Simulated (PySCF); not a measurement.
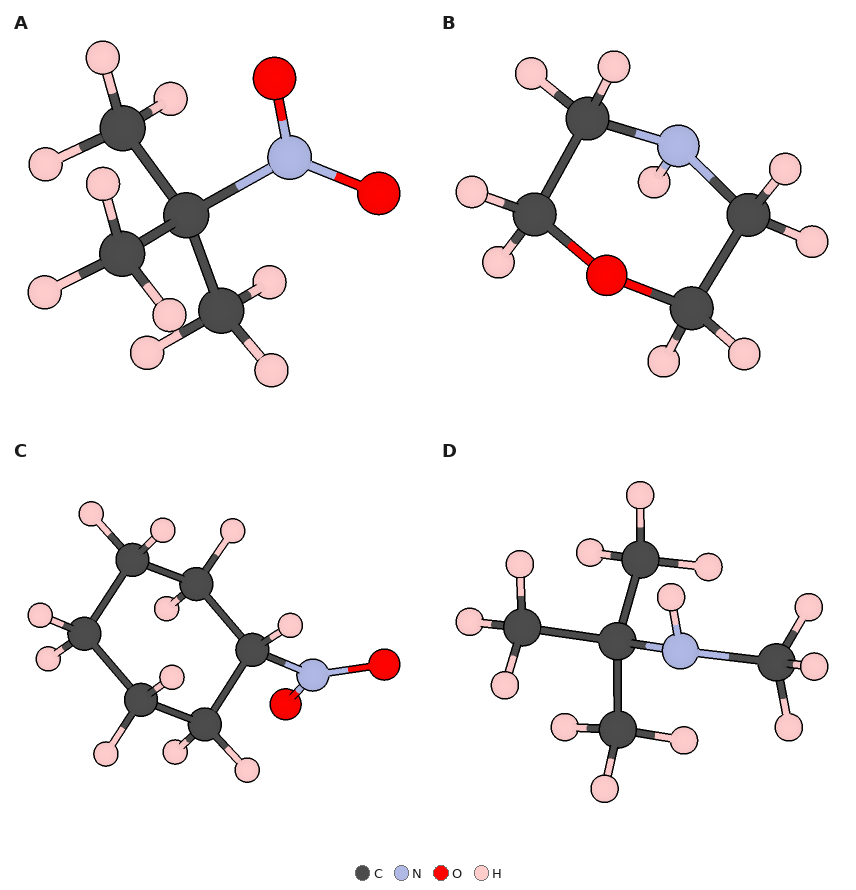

The picture comes from a calculation with PySCF.

```xyz
20
charge 0, multiplicity 1
O     2.8921    0.9890    1.8335
N     2.9399    0.6163    0.6830
O     3.9497    0.4063    0.0528
C     1.6297    0.3989   -0.0188
C     0.8389   -0.6846    0.7025
C    -0.5182   -0.8843    0.0354
C    -1.2999    0.4226   -0.0457
C    -0.4914    1.5081   -0.7482
C     0.8642    1.7142   -0.0809
H     1.9164    0.0671   -1.0265
H     0.7082   -0.3698    1.7506
H     1.4143   -1.6239    0.7116
H    -1.0908   -1.6455    0.5879
H    -0.3704   -1.2869   -0.9828
H    -2.2585    0.2633   -0.5642
H    -1.5492    0.7602    0.9761
H    -1.0451    2.4598   -0.7584
H    -0.3400    1.2265   -1.8057
H     0.7325    2.0801    0.9505
H     1.4591    2.4666   -0.6225
```

Question: Which picture belongs to the input above?

Answer: C. The file holds C6H11NO2, `O=[N+]([O-])C1CCCCC1`.

Timing: 4 timed runs behind this (inputs of 15 to 20 atoms) took 37 to 67 s of wall time each, on one thread of Arm Neoverse V1 or Arm Neoverse V2. The hosts were shared with other jobs, which can slow a run.
